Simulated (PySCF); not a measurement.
Run report: CaCl (charge +1), geometry relaxation

- system: CaCl (calcium monochloride), charge +1
- method: HF/6-31G*, RHF (PySCF 2.14.0)

The atoms were displaced at random from an optimised geometry. The geometry is that of the parent species in another charge or spin state. Figures and captions count atoms from 1; the log counts them from 0 in places.

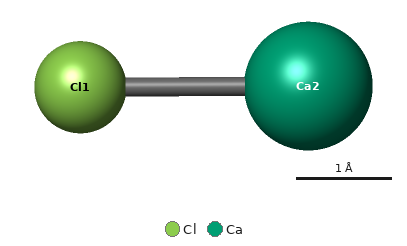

Figure 1. The structure as given in the input (ball-and-stick view, seen at a tilt; atoms are numbered from 1 in the order of the input). Sticks mark near contacts. Bond lengths as drawn: Ca–Cl 2.40 Å.

**Summary**

```json
{"quantity": "outcome", "value": "converged"}
{"quantity": "total energy", "value": "−1136.051086 hartree"}
{"quantity": "basis functions", "value": "40"}
{"quantity": "HOMO", "value": "−15.04 eV"}
{"quantity": "LUMO", "value": "−5.94 eV"}
{"quantity": "zero-point energy", "value": "0.000938 hartree"}
{"quantity": "wavenumbers, lowest and highest", "value": "412 cm⁻¹"}
{"quantity": "hardware", "value": "1 thread of Arm Neoverse V1, 24 GiB of memory available, shared host"}
{"quantity": "wall time", "value": "23 s"}
{"quantity": "peak memory", "value": "0.14 GiB"}
```

The record of the run, not the program, notes: dipole of an ion depends on the origin.

**The input (calc.py)**
```python
import numpy
from pyscf import gto, symm
from pyscf.hessian import thermo
from pyscf.geomopt.geometric_solver import kernel as optimise

mol = gto.Mole()
mol.atom = '''
Cl      -0.005499      -0.031068       0.025655
Ca      -0.017759      -0.010305       2.425673
'''
mol.verbose = 3
mol.max_memory = 1860
mol.spin = 0
mol.basis = '6-31g*'
mol.charge = 1
mol.build()

mf = mol.RHF()
mf.conv_tol = 1e-10
mf = mf.newton()
converged, mol_eq = optimise(mf, maxsteps=80)
print('converged:', converged)
print(mol_eq.tostring())

mf.reset(mol_eq)
mol = mol_eq
mf.kernel()
e_final = mf.e_tot
print('E = %.10f Eh' % e_final)
hess = mf.Hessian().kernel()
modes = thermo.harmonic_analysis(mol, hess)
print('frequencies (1/cm)', numpy.round(modes['freq_wavenumber'], 1))
symm.geom.TOLERANCE = 1e-3  # for the symmetry number
th = thermo.thermo(mf, modes['freq_au'], 298.15, 101325)
thermo.dump_thermo(mol, th)
```

Command:
```bash
OMP_NUM_THREADS=1 python calc.py
```

**The program's output**
```
#|     Arguments passed to driver run_optimizer():      |#
customengine              <pyscf.geomopt.geometric_solver.PySCFEngine object>
maxiter                   80
----------------------------------------------------------
Custom engine selected.
Bonds will be generated from interatomic distances less than 1.20 times sum of covalent radii
6 internal coordinates being used (instead of 6 Cartesians)
Internal coordinate system (atoms numbered from 1):
Distance 1-2
Translation-X 1-2
Translation-Y 1-2
Translation-Z 1-2
Rotation-A 1-2
Rotation-B 1-2
Rotation-C 1-2
<class 'geometric.internal.Distance'> : 1
<class 'geometric.internal.TranslationX'> : 1
<class 'geometric.internal.TranslationY'> : 1
<class 'geometric.internal.TranslationZ'> : 1
<class 'geometric.internal.RotationA'> : 1
<class 'geometric.internal.RotationB'> : 1
<class 'geometric.internal.RotationC'> : 1
> ===== Optimization Info: ====
> Job type: Energy minimization
> Maximum number of optimization cycles: 80
> Initial / maximum trust radius (Angstrom): 0.100 / 0.300
> Convergence Criteria:
> Will converge when all 5 criteria are reached:
>  |Delta-E| < 1.00e-06
>  RMS-Grad  < 3.00e-04
>  Max-Grad  < 4.50e-04
>  RMS-Disp  < 1.20e-03
>  Max-Disp  < 1.80e-03
> === End Optimization Info ===

Geometry optimization cycle 1
Cartesian coordinates (Angstrom)
 Atom        New coordinates             dX        dY        dZ
  Cl  -0.005499  -0.031068   0.025655    0.000000  0.000000  0.000000
  Ca  -0.017759  -0.010305   2.425673    0.000000  0.000000  0.000000

WARN: Mole.unit (angstrom) is changed to Bohr

converged SCF energy = -1136.04934476825
--------------- SecondOrderRHF_Scanner gradients ---------------
         x                y                z
0 Cl    -0.0001162362     0.0001968526     0.0227544031
1 Ca     0.0001162362    -0.0001968526    -0.0227544031
----------------------------------------------
cycle 1: E = -1136.04934477  dE = -1136.05  norm(grad) = 0.0321812
Step    0 : Gradient = 2.276e-02/2.276e-02 (rms/max) Energy = -1136.0493447682
Hessian Eigenvalues: 5.00000e-02 5.00000e-02 5.00000e-02 ... 5.00000e-02 5.00000e-02 1.15404e-01

Geometry optimization cycle 2
Cartesian coordinates (Angstrom)
 Atom        New coordinates             dX        dY        dZ
  Cl  -0.005233  -0.031519  -0.026514    0.000266 -0.000451 -0.052169
  Ca  -0.018025  -0.009854   2.477842   -0.000266  0.000451  0.052169
converged SCF energy = -1136.05100899125
--------------- SecondOrderRHF_Scanner gradients ---------------
         x                y                z
0 Cl     0.0000214767    -0.0000363720    -0.0042042785
1 Ca    -0.0000214767     0.0000363720     0.0042042785
----------------------------------------------
cycle 2: E = -1136.05100899  dE = -0.00166422  norm(grad) = 0.00594605
Step    1 : Displace = 5.217e-02/5.217e-02 (rms/max) Trust = 1.000e-01 (=) Grad = 4.204e-03/4.204e-03 (rms/max) E (change) = -1136.0510089912 (-1.664e-03) Quality = 0.742
Hessian Eigenvalues: 5.00000e-02 5.00000e-02 5.00000e-02 ... 5.00000e-02 5.00000e-02 1.36727e-01

Geometry optimization cycle 3
Cartesian coordinates (Angstrom)
 Atom        New coordinates             dX        dY        dZ
  Cl  -0.005274  -0.031449  -0.018378   -0.000042  0.000070  0.008136
  Ca  -0.017984  -0.009924   2.469706    0.000042 -0.000070 -0.008136
converged SCF energy = -1136.0510839421
--------------- SecondOrderRHF_Scanner gradients ---------------
         x                y                z
0 Cl     0.0000032436    -0.0000054932    -0.0006349671
1 Ca    -0.0000032436     0.0000054932     0.0006349671
----------------------------------------------
cycle 3: E = -1136.05108394  dE = -7.49509e-05  norm(grad) = 0.000898024
Step    2 : Displace = 8.136e-03/8.136e-03 (rms/max) Trust = 1.000e-01 (=) Grad = 6.350e-04/6.350e-04 (rms/max) E (change) = -1136.0510839421 (-7.495e-05) Quality = 1.159
Hessian Eigenvalues: 5.00000e-02 5.00000e-02 5.00000e-02 ... 5.00000e-02 5.00000e-02 1.16077e-01

Geometry optimization cycle 4
Cartesian coordinates (Angstrom)
 Atom        New coordinates             dX        dY        dZ
  Cl  -0.005281  -0.031436  -0.016931   -0.000007  0.000013  0.001447
  Ca  -0.017977  -0.009937   2.468259    0.000007 -0.000013 -0.001447
converged SCF energy = -1136.05108562092
--------------- SecondOrderRHF_Scanner gradients ---------------
         x                y                z
0 Cl    -0.0000001143     0.0000001936     0.0000223790
1 Ca     0.0000001143    -0.0000001936    -0.0000223790
----------------------------------------------
cycle 4: E = -1136.05108562  dE = -1.67881e-06  norm(grad) = 3.16502e-05
Step    3 : Displace = 1.447e-03/1.447e-03 (rms/max) Trust = 1.414e-01 (+) Grad = 2.238e-05/2.238e-05 (rms/max) E (change) = -1136.0510856209 (-1.679e-06) Quality = 0.967
Hessian Eigenvalues: 5.00000e-02 5.00000e-02 5.00000e-02 ... 5.00000e-02 5.00000e-02 1.20169e-01

Geometry optimization cycle 5
Cartesian coordinates (Angstrom)
 Atom        New coordinates             dX        dY        dZ
  Cl  -0.005281  -0.031437  -0.016980    0.000000 -0.000000 -0.000049
  Ca  -0.017977  -0.009936   2.468308   -0.000000  0.000000  0.000049
converged SCF energy = -1136.05108562299
--------------- SecondOrderRHF_Scanner gradients ---------------
         x                y                z
0 Cl     0.0000000005    -0.0000000008    -0.0000000925
1 Ca    -0.0000000005     0.0000000008     0.0000000925
----------------------------------------------
cycle 5: E = -1136.05108562  dE = -2.07456e-09  norm(grad) = 1.3077e-07
```

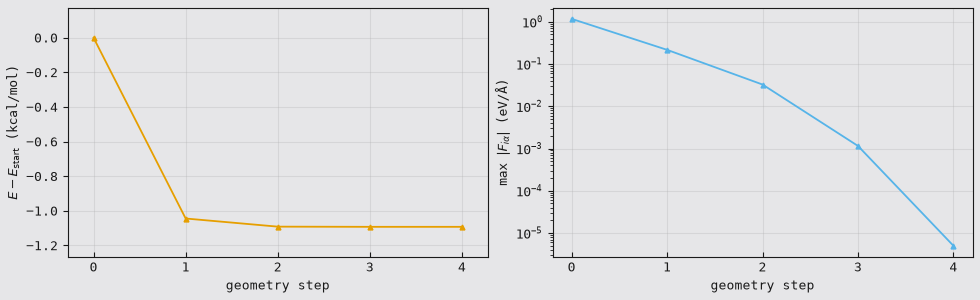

Figure 2. Progress of the relaxation, step by step (steps are counted from 0).

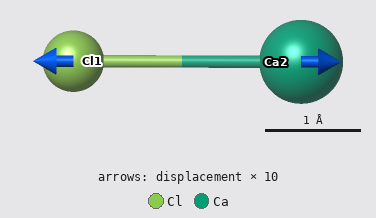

Figure 3. The starting structure with the displacements as blue arrows, magnified 10 times (ball-and-stick view, seen on its broad side). The two geometries are laid on each other by the best rigid fit. The largest moves after the best rigid fit, 0.043 Å, are those of Cl1 and Ca2. Largest moves by element: Ca 0.043 Å, Cl 0.043 Å. Among the contacts that change: Cl1–Ca2 2.400 → 2.485 Å. Over 4 geometry steps the energy falls by 1.09 kcal/mol. The largest force component goes from 1.2 to under 0.0001 eV/Å. (Atoms are counted from 1 in the order of the input.)

```
Step    4 : Displace = 4.928e-05/4.928e-05 (rms/max) Trust = 2.000e-01 (+) Grad = 9.247e-08/9.247e-08 (rms/max) E (change) = -1136.0510856230 (-2.075e-09) Quality = 0.995
Hessian Eigenvalues: 5.00000e-02 5.00000e-02 5.00000e-02 ... 5.00000e-02 5.00000e-02 1.20169e-01
Converged! =D

converged: True
Cl         -0.00528121       -0.03143685       -0.01698025
Ca         -0.01797679       -0.00993615        2.46830825
converged SCF energy = -1136.05108562299
E = -1136.0510856230 Eh
frequencies (1/cm) [411.9]
temperature 298.1500 [K]
pressure 101325.00 [Pa]
Rotational constants [GHz] inf 4.34916 4.34916
Symmetry number 1
Zero-point energy (ZPE) 0.00094 [Eh]   2463.506 [J/mol]
                           tot       elec      trans        rot        vib
Entropy [J/mol/K]       235.243      0.000    162.680     68.713      3.849
Cv [J/mol/K]             26.830      0.000     12.472      8.314      6.044
Cp [J/mol/K]             35.144      0.000     20.786      8.314      6.044
Internal energy [J/mol]                      3718.434   2478.956   3245.879
Internal energy [Eh]   -1136.04749  -1136.05109
Enthalpy [J/mol]                             6197.391   2478.956   3245.879
Enthalpy [Eh]          -1136.04654
Gibbs free energy [J/mol]                  -42305.558 -18007.945   2098.161
Gibbs free energy [Eh] -1136.07326
```

**Trajectory as extended XYZ (Å, eV, eV/Å), 5 frames, from step=0 to step=4**
```
2
Properties=species:S:1:pos:R:3:forces:R:3 step=0 energy=-30913.47751
Cl   -0.0055   -0.0311    0.0257    0.0060  -0.0101  -1.1701
Ca   -0.0178   -0.0103    2.4257   -0.0060   0.0101   1.1701
2
Properties=species:S:1:pos:R:3:forces:R:3 step=1 energy=-30913.52280
Cl   -0.0052   -0.0315   -0.0265   -0.0011   0.0019   0.2162
Ca   -0.0180   -0.0099    2.4778    0.0011  -0.0019  -0.2162
2
Properties=species:S:1:pos:R:3:forces:R:3 step=2 energy=-30913.52484
Cl   -0.0053   -0.0314   -0.0184   -0.0002   0.0003   0.0327
Ca   -0.0180   -0.0099    2.4697    0.0002  -0.0003  -0.0327
2
Properties=species:S:1:pos:R:3:forces:R:3 step=3 energy=-30913.52489
Cl   -0.0053   -0.0314   -0.0169    0.0000   0.0000  -0.0012
Ca   -0.0180   -0.0099    2.4683    0.0000   0.0000   0.0012
2
Properties=species:S:1:pos:R:3:forces:R:3 step=4 energy=-30913.52489
Cl   -0.0053   -0.0314   -0.0170    0.0000   0.0000   0.0000
Ca   -0.0180   -0.0099    2.4683    0.0000   0.0000   0.0000
```

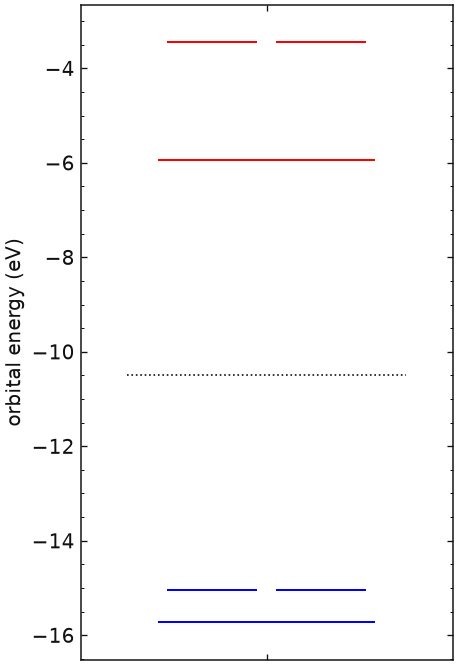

Figure 4. Orbital energies near the frontier; the dotted line parts filled from empty levels, and levels within 0.02 eV of each other stand side by side. Highest filled −15.04 eV, lowest empty −5.94 eV, 9.10 eV apart.
